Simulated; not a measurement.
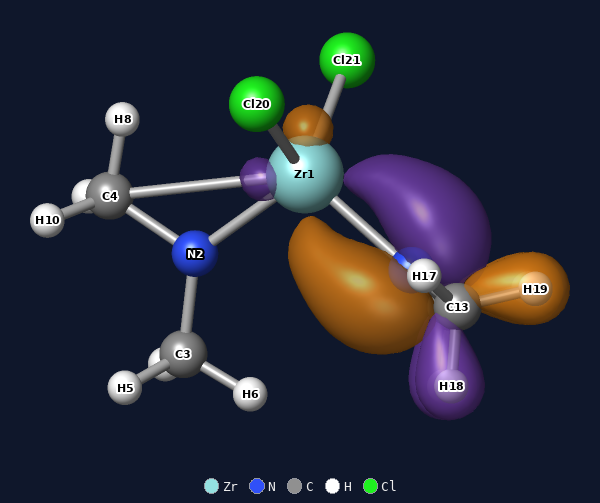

*C4H12Cl2N2Zr. The HOMO−1 at ±0.15 Å⁻³ᐟ² (orange and purple are the two phases), seen at a tilt.*

Geometry: r2SCAN-D4/def2-SVP; core potentials replace the inner electrons of Zr.

The calculation used RKS PBE0-D4/def2-TZVP.

Input

```
crystal:
  periodic: [false, false, false]
  atoms:
    - {symbol: Zr, position_ang: [-1.002049, -0.415594, -0.761147]}
    - {symbol: N, position_ang: [-0.867083, -0.248723, 1.241522]}
    - {symbol: C, position_ang: [0.160146, 0.221484, 2.140853]}
    - {symbol: C, position_ang: [-2.064914, -0.720572, 1.912644]}
    - {symbol: H, position_ang: [-0.197947, 1.071689, 2.755414]}
    - {symbol: H, position_ang: [1.041796, 0.563099, 1.577499]}
    - {symbol: H, position_ang: [0.485927, -0.575027, 2.840103]}
    - {symbol: H, position_ang: [-2.819632, -1.066097, 1.179400]}
    - {symbol: H, position_ang: [-1.854878, -1.576851, 2.582760]}
    - {symbol: H, position_ang: [-2.544887, 0.078876, 2.510967]}
    - {symbol: N, position_ang: [0.736378, 0.325276, -1.447301]}
    - {symbol: C, position_ang: [1.872338, -0.526344, -1.143137]}
    - {symbol: C, position_ang: [1.064438, 1.512159, -2.206516]}
    - {symbol: H, position_ang: [2.367285, -0.900488, -2.060652]}
    - {symbol: H, position_ang: [1.553289, -1.415749, -0.565437]}
    - {symbol: H, position_ang: [2.632172, 0.003244, -0.534241]}
    - {symbol: H, position_ang: [0.158763, 2.106527, -2.401913]}
    - {symbol: H, position_ang: [1.784042, 2.154205, -1.660877]}
    - {symbol: H, position_ang: [1.521803, 1.255119, -3.182067]}
    - {symbol: Cl, position_ang: [-2.835370, 0.910741, -1.524329]}
    - {symbol: Cl, position_ang: [-1.191619, -2.756975, -1.253544]}
basis:
  gaussian: {orbitals: def2-TZVP, initial_orbitals: start.molden}
hamiltonian: {xc: pbe0, dispersion: d4}
scf: {omitted_lower_state_checks: [starts]}
output: {forces: true, orbitals: {seedname: orbitals}}
```

Run with:

```sh
dft run in.yaml --threads 2 --pin off --events-out ev --progress --plain --max-ram 32768MiB --backend cuda --devices 0, --max-vram 18GiB
```

What is the character of this orbital?

Answer. It lies mainly on N11 (about 50 %), Zr1 (about 15 %), C13 (about 10 %) and C12 (about 10 %). Its energy is −7.04 eV.

Run time: the PBE0-D4/def2-TZVP single point behind this (21 atoms in its input) took 3.4 s of wall time on one NVIDIA H100 GPU, with 2 threads of AMD EPYC 7R13. The host and GPU were shared with other jobs. The program was a development build.
